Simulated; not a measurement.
**F2H4O2Si2: molecular dynamics**

Purpose: to follow the molecule's vibrations and see whether its bonds hold. The start is relaxed first. Runs: 150 steps of 1 fs at constant energy, with velocities drawn for 700 K; 40 steps of 2 fs at constant energy, with velocities drawn for 2000 K. SMILES of the start: O[Si](F)(F)O[SiH3].

All numbers below are computed with an electronic-structure code (RKS BHLYP/def2-SVP).

### 1 The system as given

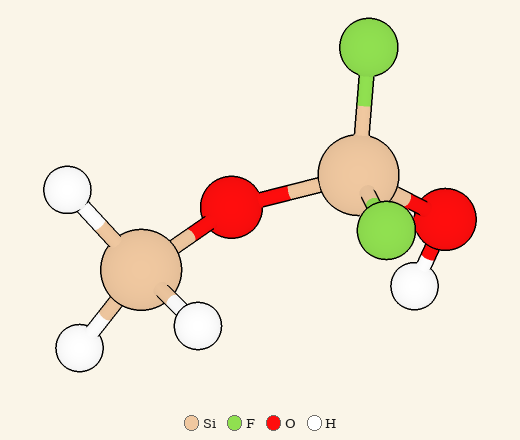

Start, viewed from a free direction; silicon light orange, fluorine green, oxygen red, hydrogen white.

Structure file:

```xyz
10

Si    0.0000    0.0000    0.0000
F     0.0000    0.0000    1.5900
O     1.5842    0.0000   -0.5594
H     1.9006   -0.9521   -0.6761
F    -0.7489    1.2974   -0.5295
O    -0.7913   -1.3709   -0.5594
Si   -1.6730   -2.4329    0.3983
H    -1.2634   -2.2870    1.7920
H    -3.0964   -2.1323    0.2761
H    -1.4264   -3.8036   -0.0398
```

### 2 Preparing the start

File input.yaml:

```yaml
crystal:
  periodic: [false, false, false]
  atoms:
    - { symbol: Si, position_ang: [0.0, 0.0, 0.0] }
    - { symbol: F, position_ang: [0.0, 0.0, 1.59] }
    - { symbol: O, position_ang: [1.5842, 0.0, -0.5594] }
    - { symbol: H, position_ang: [1.9006, -0.9521, -0.6761] }
    - { symbol: F, position_ang: [-0.7489, 1.2974, -0.5295] }
    - { symbol: O, position_ang: [-0.7913, -1.3709, -0.5594] }
    - { symbol: Si, position_ang: [-1.673, -2.4329, 0.3983] }
    - { symbol: H, position_ang: [-1.2634, -2.287, 1.792] }
    - { symbol: H, position_ang: [-3.0964, -2.1323, 0.2761] }
    - { symbol: H, position_ang: [-1.4264, -3.8036, -0.0398] }
basis:
  gaussian: { orbitals: def2-SVP }
hamiltonian:
  xc: { name: BHLYP }
relax:
  f_tol: 0.02
  max_steps: 40
```

Launch:

```sh
> dft run input.yaml --threads 2 --pin off --max-ram 3072MiB --backend cpu --events-out ev --progress --plain --runs-dir out
```

The log of the run, cut to the lines that bear on the results:

```text
Warning: RAYON_NUM_THREADS=2 ignored (pool sized by the plan → 2); use --threads N
[...]
Functional definition: BHLYP
[...]
1107 factors; integrals over basis functions are off by at most 6.1e-4 eV
[...]
mean field -25338.47959684 eV, -931.1719501454 hartree, gradient 1.2e-5 eV, S^2 0.000000; 0 other end points of the search recorded, 0 dependent functions left out
[...]
reference -25338.47976575 eV, -931.1719563527 hartree; 33, 33 occupied and 79, 79 virtual orbitals, 1107 factors
relax step   1: F+E_penalty+E_count = -25338.47959684 eV  Δ(F+E_penalty+E_count) = +0.000e0 eV  max|allowed force component| = 2.418e0 eV/Å  Δτ_max = 0.0000 Å  (27 SCF iters, accepted)
[...]
relax step   4: F+E_penalty+E_count = -25338.84253017 eV  Δ(F+E_penalty+E_count) = -3.444e-2 eV  max|allowed force component| = 2.245e-1 eV/Å  Δτ_max = 0.1057 Å  (29 SCF iters, accepted)
[...]
relax step   7: F+E_penalty+E_count = -25338.87656070 eV  Δ(F+E_penalty+E_count) = -2.528e-3 eV  max|allowed force component| = 2.975e-2 eV/Å  Δτ_max = 0.0779 Å  (29 SCF iters, accepted)
[...]
relax step  10: F+E_penalty+E_count = -25338.87748280 eV  Δ(F+E_penalty+E_count) = -3.339e-4 eV  max|allowed force component| = 3.233e-2 eV/Å  Δτ_max = 0.0274 Å  (30 SCF iters, accepted)
[...]
relax step  13: F+E_penalty+E_count = -25338.87775392 eV  Δ(F+E_penalty+E_count) = -1.233e-4 eV  max|allowed force component| = 1.678e-2 eV/Å  Δτ_max = 0.0231 Å  (30 SCF iters, accepted)
[...]
relax step  14: F+E_penalty+E_count = -25338.87783284 eV  Δ(F+E_penalty+E_count) = -7.892e-5 eV  max|allowed force component| = 1.405e-2 eV/Å  Δτ_max = 0.0277 Å  (30 SCF iters, accepted)
[...]
relax step  15: F+E_penalty+E_count = -25338.87779489 eV  Δ(F+E_penalty+E_count) = +3.795e-5 eV  max|allowed force component| = 6.198e-2 eV/Å  Δτ_max = 0.0701 Å  (28 SCF iters, rejected (line search))
[...]
1107 factors; integrals over basis functions are off by at most 5.9e-4 eV
```

### 3 The output, continued: start relaxed

Output, continued:

```text
mean field -25338.87794796 eV, -931.1865892791 hartree, gradient 2.2e-5 eV, S^2 0.000000; 0 other end points of the search recorded, 0 dependent functions left out
the calculation of the forces begins
reference -25338.87812550 eV, -931.1865958036 hartree; 33, 33 occupied and 79, 79 virtual orbitals, 1107 factors
relax step  16: F+E_penalty+E_count = -25338.87794796 eV  Δ(F+E_penalty+E_count) = -1.151e-4 eV  max|allowed force component| = 2.011e-2 eV/Å  Δτ_max = 0.0342 Å  (30 SCF iters, accepted)
these checks for a lower state are left out or cut short: starts, cluster_reference, orbital_swaps, neighbouring_geometries, increment
1107 factors; integrals over basis functions are off by at most 5.7e-4 eV
mean field -25338.87798084 eV, -931.1865904873 hartree, gradient 2.2e-5 eV, S^2 0.000000; 0 other end points of the search recorded, 0 dependent functions left out
the calculation of the forces begins
reference -25338.87815848 eV, -931.1865970157 hartree; 33, 33 occupied and 79, 79 virtual orbitals, 1107 factors
relax step  17: F+E_penalty+E_count = -25338.87798084 eV  Δ(F+E_penalty+E_count) = -3.288e-5 eV  max|allowed force component| = 4.760e-2 eV/Å  Δτ_max = 0.0445 Å  (29 SCF iters, accepted)
these checks for a lower state are left out or cut short: starts, cluster_reference, orbital_swaps, neighbouring_geometries, increment
1107 factors; integrals over basis functions are off by at most 5.7e-4 eV
mean field evaluation 128: about -25338.8619 eV, gradient 2.3e-1 eV
mean field -25338.87806611 eV, -931.1865936211 hartree, gradient 9.8e-6 eV, S^2 0.000000; 0 other end points of the search recorded, 0 dependent functions left out
the calculation of the forces begins
reference -25338.87824373 eV, -931.1866001486 hartree; 33, 33 occupied and 79, 79 virtual orbitals, 1107 factors
relax step  18: F+E_penalty+E_count = -25338.87806611 eV  Δ(F+E_penalty+E_count) = -8.527e-5 eV  max|allowed force component| = 2.970e-2 eV/Å  Δτ_max = 0.0035 Å  (23 SCF iters, accepted)
these checks for a lower state are left out or cut short: starts, cluster_reference, orbital_swaps, neighbouring_geometries, increment
1107 factors; integrals over basis functions are off by at most 5.7e-4 eV
mean field -25338.87810343 eV, -931.1865949927 hartree, gradient 2.1e-5 eV, S^2 0.000000; 0 other end points of the search recorded, 0 dependent functions left out
the calculation of the forces begins
reference -25338.87828105 eV, -931.1866015201 hartree; 33, 33 occupied and 79, 79 virtual orbitals, 1107 factors
relax step  19: F+E_penalty+E_count = -25338.87810343 eV  Δ(F+E_penalty+E_count) = -3.732e-5 eV  max|allowed force component| = 3.734e-2 eV/Å  Δτ_max = 0.0047 Å  (23 SCF iters, accepted)
these checks for a lower state are left out or cut short: starts, cluster_reference, orbital_swaps, neighbouring_geometries, increment
1107 factors; integrals over basis functions are off by at most 5.6e-4 eV
mean field -25338.87814455 eV, -931.1865965036 hartree, gradient 2.3e-5 eV, S^2 0.000000; 0 other end points of the search recorded, 0 dependent functions left out
the calculation of the forces begins
reference -25338.87832227 eV, -931.1866030349 hartree; 33, 33 occupied and 79, 79 virtual orbitals, 1107 factors
relax step  20: F+E_penalty+E_count = -25338.87814455 eV  Δ(F+E_penalty+E_count) = -4.111e-5 eV  max|allowed force component| = 1.038e-1 eV/Å  Δτ_max = 0.0352 Å  (30 SCF iters, accepted)
these checks for a lower state are left out or cut short: starts, cluster_reference, orbital_swaps, neighbouring_geometries, increment
1107 factors; integrals over basis functions are off by at most 5.6e-4 eV
mean field -25338.87835507 eV, -931.1866042404 hartree, gradient 2.3e-5 eV, S^2 0.000000; 0 other end points of the search recorded, 0 dependent functions left out
the calculation of the forces begins
reference -25338.87853278 eV, -931.1866107710 hartree; 33, 33 occupied and 79, 79 virtual orbitals, 1107 factors
relax step  21: F+E_penalty+E_count = -25338.87835507 eV  Δ(F+E_penalty+E_count) = -2.105e-4 eV  max|allowed force component| = 4.153e-2 eV/Å  Δτ_max = 0.0130 Å  (31 SCF iters, accepted)
these checks for a lower state are left out or cut short: starts, cluster_reference, orbital_swaps, neighbouring_geometries, increment
1107 factors; integrals over basis functions are off by at most 5.5e-4 eV
mean field -25338.87842855 eV, -931.1866069404 hartree, gradient 1.3e-5 eV, S^2 0.000000; 0 other end points of the search recorded, 0 dependent functions left out
the calculation of the forces begins
reference -25338.87860618 eV, -931.1866134681 hartree; 33, 33 occupied and 79, 79 virtual orbitals, 1107 factors
relax step  22: F+E_penalty+E_count = -25338.87842855 eV  Δ(F+E_penalty+E_count) = -7.347e-5 eV  max|allowed force component| = 2.206e-3 eV/Å  Δτ_max = 0.0099 Å  (24 SCF iters, accepted)
these checks for a lower state are left out or cut short: starts, cluster_reference, orbital_swaps, neighbouring_geometries, increment
1107 factors; integrals over basis functions are off by at most 5.4e-4 eV
mean field evaluation 160: about -25338.8584 eV, gradient 1.1e0 eV
mean field -25338.87849259 eV, -931.1866092938 hartree, gradient 2.3e-5 eV, S^2 0.000000; 0 other end points of the search recorded, 0 dependent functions left out
the calculation of the forces begins
reference -25338.87867008 eV, -931.1866158166 hartree; 33, 33 occupied and 79, 79 virtual orbitals, 1107 factors
relax step  23: F+E_penalty+E_count = -25338.87849259 eV  Δ(F+E_penalty+E_count) = -6.404e-5 eV  max|allowed force component| = 2.480e-2 eV/Å  Δτ_max = 0.0228 Å  (30 SCF iters, accepted)
these checks for a lower state are left out or cut short: starts, cluster_reference, orbital_swaps, neighbouring_geometries, increment
1107 factors; integrals over basis functions are off by at most 5.3e-4 eV
mean field -25338.87853176 eV, -931.1866107334 hartree, gradient 2.3e-5 eV, S^2 0.000000; 0 other end points of the search recorded, 0 dependent functions left out
the calculation of the forces begins
reference -25338.87870905 eV, -931.1866172487 hartree; 33, 33 occupied and 79, 79 virtual orbitals, 1107 factors
relax step  24: F+E_penalty+E_count = -25338.87853176 eV  Δ(F+E_penalty+E_count) = -3.917e-5 eV  max|allowed force component| = 3.453e-2 eV/Å  Δτ_max = 0.0271 Å  (30 SCF iters, accepted)
these checks for a lower state are left out or cut short: starts, cluster_reference, orbital_swaps, neighbouring_geometries, increment
1107 factors; integrals over basis functions are off by at most 5.1e-4 eV
mean field -25338.87857430 eV, -931.1866122969 hartree, gradient 2.3e-5 eV, S^2 0.000000; 0 other end points of the search recorded, 0 dependent functions left out
the calculation of the forces begins
reference -25338.87875133 eV, -931.1866188024 hartree; 33, 33 occupied and 79, 79 virtual orbitals, 1107 factors
relax step  25: F+E_penalty+E_count = -25338.87857430 eV  Δ(F+E_penalty+E_count) = -4.255e-5 eV  max|allowed force component| = 4.925e-2 eV/Å  Δτ_max = 0.0345 Å  (30 SCF iters, accepted)
these checks for a lower state are left out or cut short: starts, cluster_reference, orbital_swaps, neighbouring_geometries, increment
1107 factors; integrals over basis functions are off by at most 5.1e-4 eV
mean field -25338.87866048 eV, -931.1866154640 hartree, gradient 8.3e-6 eV, S^2 0.000000; 0 other end points of the search recorded, 0 dependent functions left out
the calculation of the forces begins
reference -25338.87883749 eV, -931.1866219688 hartree; 33, 33 occupied and 79, 79 virtual orbitals, 1107 factors
relax step  26: F+E_penalty+E_count = -25338.87866048 eV  Δ(F+E_penalty+E_count) = -8.618e-5 eV  max|allowed force component| = 3.550e-2 eV/Å  Δτ_max = 0.0043 Å  (24 SCF iters, accepted)
these checks for a lower state are left out or cut short: starts, cluster_reference, orbital_swaps, neighbouring_geometries, increment
1107 factors; integrals over basis functions are off by at most 5.0e-4 eV
mean field evaluation 192: about -25338.8788 eV, gradient 2.3e-5 eV
mean field -25338.87878794 eV, -931.1866201480 hartree, gradient 2.3e-5 eV, S^2 0.000000; 0 other end points of the search recorded, 0 dependent functions left out
the calculation of the forces begins
reference -25338.87896484 eV, -931.1866266490 hartree; 33, 33 occupied and 79, 79 virtual orbitals, 1107 factors
relax step  27: F+E_penalty+E_count = -25338.87878794 eV  Δ(F+E_penalty+E_count) = -1.275e-4 eV  max|allowed force component| = 1.709e-2 eV/Å  Δτ_max = 0.0183 Å  (30 SCF iters, accepted)
1107 factors; integrals over basis functions are off by at most 5.0e-4 eV
mean field -25338.87878794 eV, -931.1866201480 hartree, gradient 2.3e-5 eV, S^2 0.000000; 1 other end points of the search recorded, 0 dependent functions left out
the calculation of the forces begins
reference -25338.87896484 eV, -931.1866266490 hartree; 33, 33 occupied and 79, 79 virtual orbitals, 1107 factors
Total energy: -25338.87896484 eV, -931.1866266490 hartree
Atom 0 at     0.082389     0.017488    -0.013619 Å, force    -0.016577     0.017091     0.005311 eV/Å
Atom 1 at     0.123353     0.675816     1.437412 Å, force     0.000899    -0.005126    -0.009881 eV/Å
Atom 2 at     1.551348    -0.000076    -0.682542 Å, force    -0.003230    -0.004647     0.004977 eV/Å
Atom 3 at     2.118956    -0.755910    -0.565517 Å, force     0.007190     0.001308    -0.004570 eV/Å
Atom 4 at    -0.842004     0.963132    -0.894418 Å, force     0.009073    -0.007323     0.003482 eV/Å
Atom 5 at    -0.553320    -1.454601     0.104168 Å, force     0.001527    -0.001686     0.001642 eV/Å
Atom 6 at    -1.743791    -2.540576     0.494053 Å, force    -0.008575    -0.011737    -0.003463 eV/Å
Atom 7 at    -1.474052    -3.087979     1.839389 Å, force    -0.001999     0.006132    -0.004192 eV/Å
Atom 8 at    -3.060538    -1.869382     0.475904 Å, force     0.011414    -0.001800     0.003768 eV/Å
Atom 9 at    -1.716940    -3.629312    -0.502629 Å, force     0.000280     0.007787     0.002926 eV/Å
Dipole moment:     0.110097    -0.626392     0.043802 e Å
```

Run time: 87 s. Hardware: 2 threads of Arm Neoverse V1, shared host; peak memory 0.25 GiB.

The steps of the relaxation:

```
step  energy from step 1 (eV)  largest force component (eV/Å)
   1                   0.0000                          2.4180
   2                  -0.2144                          1.2150
   3                  -0.3285                          0.3356
   4                  -0.3629                          0.2245
   5                  -0.3818                          0.1903
   6                  -0.3944                          0.0729
   7                  -0.3970                          0.0297
   8                  -0.3976                          0.0278
  9x                  -0.3972                          0.0792
  10                  -0.3979                          0.0323
  11                  -0.3980                          0.0315
  12                  -0.3980                          0.0284
  13                  -0.3982                          0.0168
  14                  -0.3982                          0.0141
 15x                  -0.3982                          0.0620
  16                  -0.3984                          0.0201
  17                  -0.3984                          0.0476
  18                  -0.3985                          0.0297
  19                  -0.3985                          0.0373
  20                  -0.3985                          0.1038
  21                  -0.3988                          0.0415
  22                  -0.3988                          0.0022
  23                  -0.3989                          0.0248
  24                  -0.3989                          0.0345
  25                  -0.3990                          0.0493
  26                  -0.3991                          0.0355
  27                  -0.3992                          0.0171
```

Step 1 is the start. 2 steps were tried and not accepted (marked x).

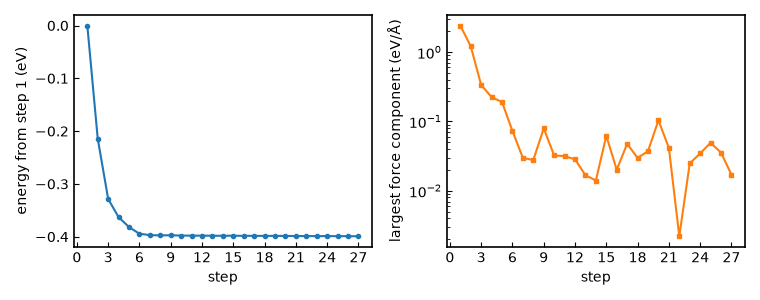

Energy and largest force along the relaxation.

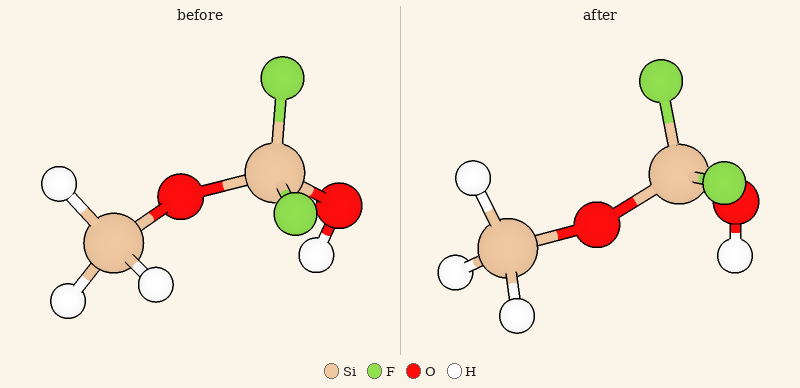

Before and after, at one scale.

After: Bond lengths: Si1–F2 1.594 Å, Si1–O3 1.614 Å, O3–H4 0.952 Å, Si1–F5 1.589 Å, Si1–O6 1.608 Å, O6–Si7 1.658 Å, Si7–H8 1.477 Å, Si7–H9 1.478 Å, Si7–H10 1.476 Å. Angles: F2–Si1–O3 111.0°, F2–Si1–F5 105.9°, F2–Si1–O6 108.8°, O3–Si1–F5 107.8°, O3–Si1–O6 112.3°, F5–Si1–O6 110.8°, Si1–O3–H4 120.0°, Si1–O6–Si7 154.3°, O6–Si7–H8 109.0°, O6–Si7–H9 109.8°, O6–Si7–H10 108.1°, H8–Si7–H9 110.0°, H8–Si7–H10 109.8°, H9–Si7–H10 110.0°.

### 4 Run 1

150 steps of 1 fs at constant energy, with velocities drawn for 700 K, from the relaxed start.

File input.yaml:

```yaml
crystal:
  periodic: [false, false, false]
  atoms:
    - { symbol: Si, position_ang: [0.082389, 0.017488, -0.013619] }
    - { symbol: F, position_ang: [0.123353, 0.675816, 1.437412] }
    - { symbol: O, position_ang: [1.551348, -7.6e-05, -0.682542] }
    - { symbol: H, position_ang: [2.118956, -0.75591, -0.565517] }
    - { symbol: F, position_ang: [-0.842004, 0.963132, -0.894418] }
    - { symbol: O, position_ang: [-0.55332, -1.454601, 0.104168] }
    - { symbol: Si, position_ang: [-1.743791, -2.540576, 0.494053] }
    - { symbol: H, position_ang: [-1.474052, -3.087979, 1.839389] }
    - { symbol: H, position_ang: [-3.060538, -1.869382, 0.475904] }
    - { symbol: H, position_ang: [-1.71694, -3.629312, -0.502629] }
basis:
  gaussian: { orbitals: def2-SVP }
hamiltonian:
  xc: { name: BHLYP }
md:
  timestep: 1.0
  n_steps: 150
  ensemble: nve
  temperature: 700.0
  initial_velocities: maxwell_boltzmann
  seed: 484136
```

Launch:

```sh
> dft run input.yaml --threads 2 --pin off --max-ram 3072MiB --backend cpu --events-out ev --progress --plain --runs-dir out
```

The log of the run, cut to the lines that bear on the results:

```text
Warning: RAYON_NUM_THREADS=2 ignored (pool sized by the plan → 2); use --threads N
[...]
Functional definition: BHLYP
[...]
1106 factors; integrals over basis functions are off by at most 3.8e-4 eV
[...]
mean field -25338.87878379 eV, -931.1866199953 hartree, gradient 1.7e-5 eV, S^2 0.000000; 0 other end points of the search recorded, 0 dependent functions left out
[...]
reference -25338.87895994 eV, -931.1866264689 hartree; 33, 33 occupied and 79, 79 virtual orbitals, 1106 factors
md step     0: t =     0.00 fs  T =   700.0 K  F+E_penalty+E_count = -25338.87878379 eV  E_kin = 0.723856 eV  conserved = -25338.15492780 eV  (27 SCF iters)
[...]
md step    18: t =    18.00 fs  T =   317.4 K  F+E_penalty+E_count = -25338.46315302 eV  E_kin = 0.328229 eV  conserved = -25338.13492365 eV  (28 SCF iters)
[...]
md step    36: t =    36.00 fs  T =   533.6 K  F+E_penalty+E_count = -25338.70490419 eV  E_kin = 0.551829 eV  conserved = -25338.15307486 eV  (30 SCF iters)
[...]
md step    54: t =    54.00 fs  T =   344.6 K  F+E_penalty+E_count = -25338.49385147 eV  E_kin = 0.356327 eV  conserved = -25338.13752400 eV  (25 SCF iters)
[...]
md step    72: t =    72.00 fs  T =   417.3 K  F+E_penalty+E_count = -25338.57980958 eV  E_kin = 0.431509 eV  conserved = -25338.14830055 eV  (30 SCF iters)
md step    73: t =    73.00 fs  T =   440.2 K  F+E_penalty+E_count = -25338.60731614 eV  E_kin = 0.455186 eV  conserved = -25338.15213039 eV  (31 SCF iters)
md step    74: t =    74.00 fs  T =   385.8 K  F+E_penalty+E_count = -25338.53686010 eV  E_kin = 0.398965 eV  conserved = -25338.13789490 eV  (31 SCF iters)
```

### 5 The output, continued: dynamics from the start

The log, continued, cut to the lines that bear on the results:

```text
md step    75: t =    75.00 fs  T =   405.4 K  F+E_penalty+E_count = -25338.55865270 eV  E_kin = 0.419221 eV  conserved = -25338.13943192 eV  (31 SCF iters)
[...]
md step    94: t =    94.00 fs  T =   381.1 K  F+E_penalty+E_count = -25338.53391119 eV  E_kin = 0.394114 eV  conserved = -25338.13979751 eV  (25 SCF iters)
[...]
md step   113: t =   113.00 fs  T =   508.6 K  F+E_penalty+E_count = -25338.67999801 eV  E_kin = 0.525961 eV  conserved = -25338.15403681 eV  (25 SCF iters)
[...]
md step   132: t =   132.00 fs  T =   498.6 K  F+E_penalty+E_count = -25338.66637149 eV  E_kin = 0.515551 eV  conserved = -25338.15082013 eV  (24 SCF iters)
[...]
md step   149: t =   149.00 fs  T =   380.4 K  F+E_penalty+E_count = -25338.54531198 eV  E_kin = 0.393414 eV  conserved = -25338.15189792 eV  (24 SCF iters)
[...]
Atom 0 at     0.032081    -0.023617     0.054995 Å, force     0.843775    -0.953738    -0.096909 eV/Å
Atom 1 at     0.354560     0.864005     1.288542 Å, force     0.551781     1.244352     1.512152 eV/Å
Atom 2 at     1.440942    -0.216159    -0.780391 Å, force     0.893060    -0.167719     1.803051 eV/Å
Atom 3 at     2.252562    -0.174921    -0.187655 Å, force    -1.877412    -0.133634    -1.474258 eV/Å
Atom 4 at    -0.956546     0.816747    -0.832703 Å, force    -0.551385    -0.075961    -0.643309 eV/Å
Atom 5 at    -0.686350    -1.321980     0.738696 Å, force     1.397426     1.685231    -0.549451 eV/Å
Atom 6 at    -1.658151    -2.505871     0.223246 Å, force    -0.798773    -1.030528    -0.595876 eV/Å
Atom 7 at    -1.603674    -3.565031     1.251326 Å, force    -0.239837    -0.053877    -0.125156 eV/Å
Atom 8 at    -3.003918    -1.905901     0.014866 Å, force     0.041232    -0.369319     0.052439 eV/Å
Atom 9 at    -1.097003    -2.981603    -1.073361 Å, force    -0.259866    -0.144809     0.117318 eV/Å
Dipole moment:     0.175966    -0.382077     0.064324 e Å
```

Wall time 7.4 min (2 threads of Arm Neoverse V1, shared host); peak memory 0.25 GiB.

(Part 1 of 2 ends here.)
